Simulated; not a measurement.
## Electronic structure of C in real space

The calculation's input:

```
crystal:
  lattice:
    - [7.383, 0.0, 0.0]
    - [3.6915, 6.3938655561, 0.0]
    - [0.0, 0.0, 16.0]
  atoms:
    - { symbol: C, position: [0.0, 0.0, 0.5] }
    - { symbol: C, position: [0.0, 0.3333333333, 0.5] }
    - { symbol: C, position: [0.0, 0.6666666667, 0.5] }
    - { symbol: C, position: [0.3333333333, 0.0, 0.5] }
    - { symbol: C, position: [0.3333333333, 0.3333333333, 0.5] }
    - { symbol: C, position: [0.3333333333, 0.6666666667, 0.5] }
    - { symbol: C, position: [0.6666666667, 0.0, 0.5] }
    - { symbol: C, position: [0.6666666667, 0.3333333333, 0.5] }
    - { symbol: C, position: [0.6666666667, 0.6666666667, 0.5] }
    - { symbol: C, position: [0.1111111111, 0.1111111111, 0.5] }
    - { symbol: C, position: [0.1111111111, 0.4444444444, 0.5] }
    - { symbol: C, position: [0.1111111111, 0.7777777778, 0.5] }
    - { symbol: C, position: [0.4444444444, 0.1111111111, 0.5] }
    - { symbol: C, position: [0.4444444444, 0.4444444444, 0.5] }
    - { symbol: C, position: [0.4444444444, 0.7777777778, 0.5] }
    - { symbol: C, position: [0.7777777778, 0.1111111111, 0.5] }
    - { symbol: C, position: [0.7777777778, 0.4444444444, 0.5] }
    - { symbol: C, position: [0.7777777778, 0.7777777778, 0.5] }
scf:
  occupations: { method: gaussian, width: 0.05 }
output:
  forces: true
  stress: false
  core_levels: { shells: { C: "1s" }, counted_from: fermi_level }
  write_density: true
  write_potential: true
  elf: true
  volumetric_format: npy
hamiltonian:
  xc: lda
kpoints:
  mp_grid: { grid: [12, 12, 1] }
efield:
  axis: 3
  dipole_correction: true
```

Run with:

```sh
dft run input.yaml --threads 8 --pin off --max-ram 20480MiB --backend cpu --events-out ev --progress --plain --runs-dir out
```

Computed with an electronic-structure code, DFT LDA, scalar-relativistic, plane waves, PAW.

In a PAW calculation such maps are meaningful between the atoms, not at the nuclei.

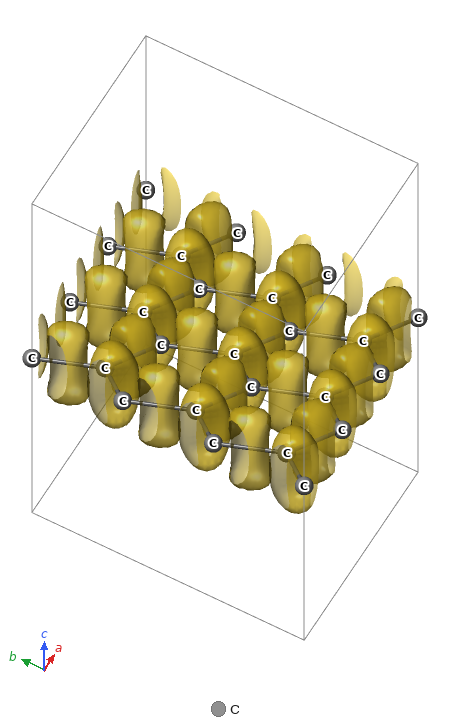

Figure 1. Isosurface of the electron localisation function at 0.7 (yellow), seen at an oblique angle. Only the valence region is drawn (cores and ρ < 0.01 e/Å³ removed). Sticks mark near contacts.

> What do the ELF domains correspond to?

The ELF exceeds this value in 27 regions between bonded C–C atoms, counted in one cell of 18 atoms. Counts are for one cell; the picture repeats the cell along the surface. Along the contacts the grid gives the following. C–C (1.42 Å): the ELF peaks at about 0.95 between the atoms.

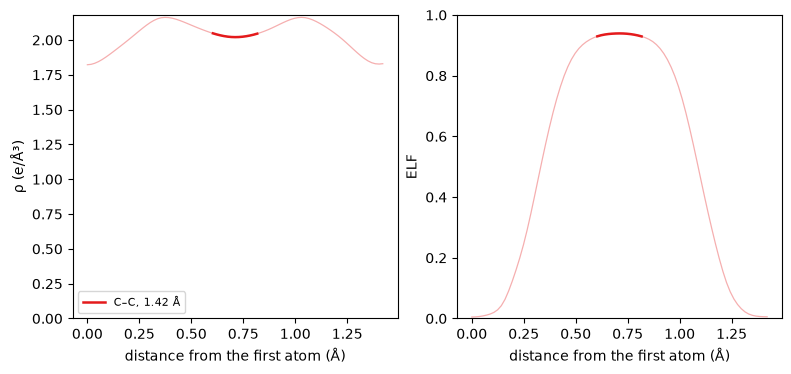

Figure 2. Valence charge density (pseudo) and electron localisation function along straight lines between neighbouring atoms. Thin, pale parts lie inside the atomic spheres.

> What can be read from the curves?

C–C (1.42 Å): ρ is about 2 e/Å³ halfway; the ELF peaks at about 0.95 between the atoms.

> Metal or insulator at this level of theory?

It is metallic or semimetallic at this level of theory: no gap opens.

Timing: the LDA single point behind this (18 atoms in its input) took 32 s on 8 threads of Intel Xeon at 2.7 GHz, with a peak memory of 2.1 GiB. The host was shared with other jobs. The program was a development build.
